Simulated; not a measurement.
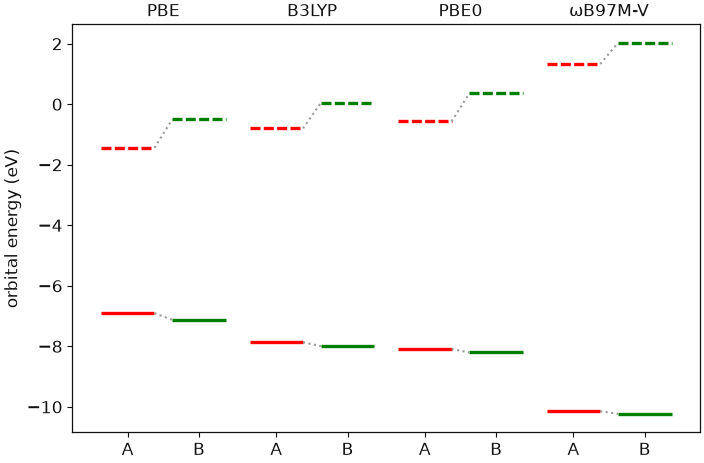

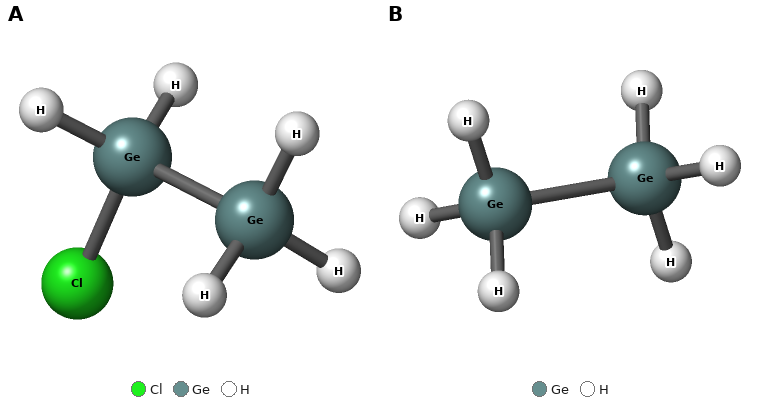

One change: A, Ge₂H₅Cl (SMILES [Cl][GeH2][GeH3]), becomes B, Ge₂H₆ (SMILES [GeH3][GeH3]). Cl on Ge is replaced by H. HOMO (solid) and LUMO (dashed) computed in def2-TZVPP at PBE0-D4/def2-TZVP geometries, both minima by their frequencies, gas phase. Empty levels above zero depend strongly on the basis.

Q: What does the change do to HOMO and LUMO?

A: PBE: the HOMO falls by 0.22 eV, the LUMO rises by 0.94 eV, and the separation goes from 5.47 to 6.62 eV. B3LYP: the HOMO falls by 0.13 eV, the LUMO rises by 0.84 eV, and the separation goes from 7.07 to 8.04 eV. PBE0: the HOMO falls by 0.11 eV, the LUMO rises by 0.93 eV, and the separation goes from 7.52 to 8.57 eV. ωB97M-V: the HOMO falls by 0.09 eV, the LUMO rises by 0.70 eV, and the separation goes from 11.47 to 12.26 eV.

Q: Do the functionals agree on the effect?

A: They agree on the direction for both levels; the HOMO shift lies between −0.22 and −0.09 eV and the LUMO shift between 0.70 and 0.94 eV, while the separations themselves differ by up to 6.0 eV between functionals.
